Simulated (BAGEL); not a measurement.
# C3H4F2 (SMILES F[C@@H]1C[C@H]1F) at 4 levels

Aim: a comparison of 4 runs (HF/6-31G*, B3LYP/6-31G*, PBE0/6-31G*, RI-MP2/6-31G*) of C3H4F2. 

Program for the calculation: BAGEL 1.2.2.

16 further runs of the same task are left out: 16 set aside as unsound or not needed.

## (1) The molecule

C3H4F2 has 9 atoms, charge 0, and is taken as a singlet. As SMILES, `F[C@@H]1C[C@H]1F`. Geometry: relaxed at GFN2-xTB.

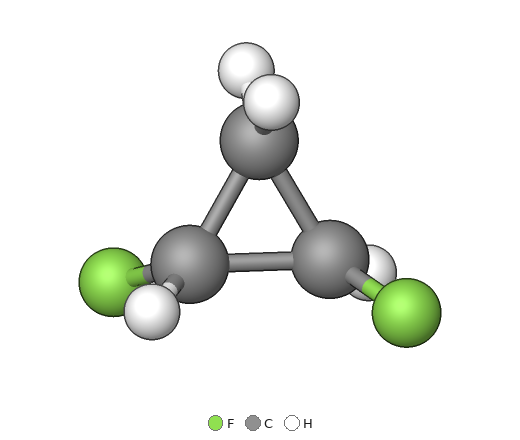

The structure, seen from a chosen angle (fluorine green, carbon grey, hydrogen white).

## (2) A single-point energy at HF/6-31G(d) (density fitting with qzvpp-jkfit, spherical functions) (run 1)

File hf.json:

```json
{ "bagel": [

{
  "title": "molecule",
  "basis": "6-31gs.json",
  "df_basis": "qzvpp-jkfit",
  "angstrom": "true",
  "geometry": [
    { "atom": "F", "xyz": [      -0.332250,      -1.328030,      -1.395260 ] },
    { "atom": "C", "xyz": [      -0.048330,      -0.119140,      -0.839440 ] },
    { "atom": "C", "xyz": [       0.797220,      -0.086530,       0.397780 ] },
    { "atom": "C", "xyz": [      -0.671700,       0.198080,       0.479900 ] },
    { "atom": "F", "xyz": [      -1.069820,       1.480150,       0.698190 ] },
    { "atom": "H", "xyz": [       0.049100,       0.643150,      -1.601750 ] },
    { "atom": "H", "xyz": [       1.142820,      -1.024050,       0.803120 ] },
    { "atom": "H", "xyz": [       1.482250,       0.739030,       0.507490 ] },
    { "atom": "H", "xyz": [      -1.349280,      -0.502660,       0.949970 ] }
  ]
},

{
  "title": "hf"
},

{
  "title": "print",
  "file": "orbitals.molden",
  "orbitals": "true"
}

]}
```

The basis set 6-31G* is read from a file made from the Basis Set Exchange's data (not shown).

Run with:

```console
$ BAGEL_NUM_THREADS=1 BAGEL hf.json > hf.out
```

The program printed:

```text
* using 1 threads per process

  ===============================================================
  ===============================================================

  *** Geometry ***

  { "atom" : "F", "xyz" : [     -0.627862,     -2.509613,     -2.636659 ] },
  { "atom" : "C", "xyz" : [     -0.091330,     -0.225142,     -1.586312 ] },
  { "atom" : "C", "xyz" : [      1.506527,     -0.163518,      0.751695 ] },
[... 5 lines of this table left out ...]
  { "atom" : "H", "xyz" : [     -2.549770,     -0.949890,      1.795183 ] },

  Number of auxiliary basis functions:      451

  Since a DF basis is specified, we compute 2- and 3-index integrals:
    o Being stored without compression. Storage requirement is 0.022 GB

  Number of basis functions:       78
  Number of electrons      :       40

    * METHOD: MOLECULE                             0.18

  *** RHF ***

  === Nuclear Repulsion ===
   177.8711566251

      * DIIS with orbital gradients will be used.

  === RHF iteration (6-31gs.json) ===
      0       -314.56547413          0.01928125           0.05
      1       -314.69888615          0.01080032           0.05
      2       -314.74468184          0.00198977           0.05
[... 10 lines of this table left out ...]
     13       -314.74684099          0.00000000           0.05
    * SCF iteration converged.

    * Permanent dipole moment:
           (   -0.426947,     0.045392,    -0.212153) a.u.

    * METHOD: HF                                   0.83

    * METHOD: PRINT                                0.01

  ===============================================================
```

Run time: 1.2 s. Hardware: 1 thread of Arm Neoverse V2, shared host; peak memory 0.1 GiB.

## (3) The energy at B3LYP/6-31G(d) (density fitting with qzvpp-jkfit, spherical functions) (run 2)

File input.json:

```json
{ "bagel" : [

{
  "title" : "molecule",
  "basis" : "6-31gs.json",
  "df_basis" : "qzvpp-jkfit",
  "angstrom" : "true",
  "geometry" : [
    { "atom" : "F", "xyz" : [   -0.332250,   -1.328030,   -1.395260 ] },
    { "atom" : "C", "xyz" : [   -0.048330,   -0.119140,   -0.839440 ] },
    { "atom" : "C", "xyz" : [    0.797220,   -0.086530,    0.397780 ] },
    { "atom" : "C", "xyz" : [   -0.671700,    0.198080,    0.479900 ] },
    { "atom" : "F", "xyz" : [   -1.069820,    1.480150,    0.698190 ] },
    { "atom" : "H", "xyz" : [    0.049100,    0.643150,   -1.601750 ] },
    { "atom" : "H", "xyz" : [    1.142820,   -1.024050,    0.803120 ] },
    { "atom" : "H", "xyz" : [    1.482250,    0.739030,    0.507490 ] },
    { "atom" : "H", "xyz" : [   -1.349280,   -0.502660,    0.949970 ] }
  ]
},
{ "title" : "ks", "xc_func" : "b3lyp" },
{ "title" : "print", "file" : "orbitals.molden", "orbitals" : "true" }

]}
```

The basis set 6-31G* is read from a file made from the Basis Set Exchange's data (not shown).

Run with:

```console
$ BAGEL_NUM_THREADS=1 BAGEL input.json > input.out
```

The program printed:

```text
* using 1 threads per process

  ===============================================================
  ===============================================================

  *** Geometry ***

  { "atom" : "F", "xyz" : [     -0.627862,     -2.509613,     -2.636659 ] },
  { "atom" : "C", "xyz" : [     -0.091330,     -0.225142,     -1.586312 ] },
  { "atom" : "C", "xyz" : [      1.506527,     -0.163518,      0.751695 ] },
[... 5 lines of this table left out ...]
  { "atom" : "H", "xyz" : [     -2.549770,     -0.949890,      1.795183 ] },

  Number of auxiliary basis functions:      451

  Since a DF basis is specified, we compute 2- and 3-index integrals:
    o Being stored without compression. Storage requirement is 0.022 GB

  Number of basis functions:       78
  Number of electrons      :       40

    * METHOD: MOLECULE                             0.18

  *** Kohn-Sham DFT ***

    * Removing 17910 points whose weight is below 1.00e-10
    * Grid points: 116244

  === Nuclear Repulsion ===
   177.8711566251

       - DIIS with orbital gradients will be used.

  === KS iteration (b3lyp / 6-31gs.json) ===
      0       -284.09742367          0.14503338           0.31
      1       -241.64945997          0.22145584           0.30
      2       -281.84903749          0.19243740           0.30
[... 14 lines of this table left out ...]
     17       -316.34176101          0.00000001           0.30
    * SCF iteration converged.

    * Permanent dipole moment:
           (   -0.356230,     0.037893,    -0.176992) a.u.

    * METHOD: KS                                   5.91

    * METHOD: PRINT                                0.01

  ===============================================================
```

Run time: 6.3 s. Hardware: 1 thread of Arm Neoverse V2, shared host; peak memory 0.42 GiB.

Run 3 isn't shown in full; the table further down has it.

## (4) A single-point energy at RI-MP2/6-31G(d) (density fitting with qzvpp-jkfit, spherical functions) (run 4)

File input.json:

```json
{ "bagel" : [

{
  "title" : "molecule",
  "basis" : "6-31gs.json",
  "df_basis" : "qzvpp-jkfit",
  "angstrom" : true,
  "geometry" : [
    { "atom" : "F", "xyz" : [      -0.332250,      -1.328030,      -1.395260 ] },
    { "atom" : "C", "xyz" : [      -0.048330,      -0.119140,      -0.839440 ] },
    { "atom" : "C", "xyz" : [       0.797220,      -0.086530,       0.397780 ] },
    { "atom" : "C", "xyz" : [      -0.671700,       0.198080,       0.479900 ] },
    { "atom" : "F", "xyz" : [      -1.069820,       1.480150,       0.698190 ] },
    { "atom" : "H", "xyz" : [       0.049100,       0.643150,      -1.601750 ] },
    { "atom" : "H", "xyz" : [       1.142820,      -1.024050,       0.803120 ] },
    { "atom" : "H", "xyz" : [       1.482250,       0.739030,       0.507490 ] },
    { "atom" : "H", "xyz" : [      -1.349280,      -0.502660,       0.949970 ] }
  ]
},

{ "title" : "hf" },

{ "title" : "mp2", "ncore" : 5 }

]}
```

The basis set 6-31G* is read from a file made from the Basis Set Exchange's data (not shown).

Run with:

```console
$ BAGEL_NUM_THREADS=1 BAGEL input.json > input.out
```

The program printed:

```text
* using 1 threads per process

  ===============================================================
  ===============================================================

  *** Geometry ***

  { "atom" : "F", "xyz" : [     -0.627862,     -2.509613,     -2.636659 ] },
  { "atom" : "C", "xyz" : [     -0.091330,     -0.225142,     -1.586312 ] },
  { "atom" : "C", "xyz" : [      1.506527,     -0.163518,      0.751695 ] },
[... 5 lines of this table left out ...]
  { "atom" : "H", "xyz" : [     -2.549770,     -0.949890,      1.795183 ] },

[... 23 lines left out ...]
    * SCF iteration converged.
[... 1 line left out ...]
    * Permanent dipole moment:
[... 2 lines left out ...]
    * METHOD: HF                                   0.83

  *** RHF ***

  === Nuclear Repulsion ===
   177.8711566251

      * DIIS with orbital gradients will be used.

  === RHF iteration (6-31gs.json) ===
      0       -314.74684099          0.00000000           0.05
    * SCF iteration converged.

    * Permanent dipole moment:
           (   -0.426947,     0.045392,    -0.212153) a.u.

  === DF-MP2 calculation ===

    * freezing 5 orbitals
    * 3-index integral transformation done
    * assembly done

      MP2 correlation energy:   -0.7152936084      0.05

      MP2 total energy:       -315.4621345979

    * METHOD: MP2                                  0.17

  ===============================================================
```

Run time: 1.4 s. Hardware: 1 thread of Arm Neoverse V2, shared host; peak memory 0.1 GiB.

## (5) Overview of the runs

| run | level | frozen core orbitals | energy (Eh) | dipole moment (D) | HOMO energy (eV) | LUMO energy (eV) | wall time |
| --- | --- | --- | --- | --- | --- | --- | --- |
| 1 | HF/6-31G* (density fitting with qzvpp-jkfit, spherical functions) | – | -314.746841 | 1.22 | -11.68 | 6.01 | 1.2 s |
| 2 | B3LYP/6-31G* (density fitting with qzvpp-jkfit, spherical functions) | – | -316.341761 | 1.02 | -7.53 | 1.73 | 6.3 s |
| 3 | PBE0/6-31G* (density fitting with qzvpp-jkfit, spherical functions) | – | -316.019160 | 1.03 | -7.83 | 1.96 | 6 s |
| 4 | RI-MP2/6-31G* (density fitting with qzvpp-jkfit, spherical functions) | 5 | -315.462135 | – | – | – | 1.4 s |

## (6) Results

| quantity | value |
| --- | --- |
| run 4: total energy | -315.46213 Eh |
| run 4: correlation energy (5 core orbitals frozen) | -715.3 mEh |

**Reading.** Over runs 1, 2, 3 the dipole moment (its size) runs from 1.02 D (B3LYP/6-31G*) to 1.22 D (HF/6-31G*). Over runs 1, 2, 3 the HOMO–LUMO gap runs from 9.26 eV (B3LYP/6-31G*) to 17.69 eV (HF/6-31G*). Exact exchange widens orbital gaps. Totals of different functionals can't be ranked against each other. All runs together took 15 s, the longest 6.3 s.
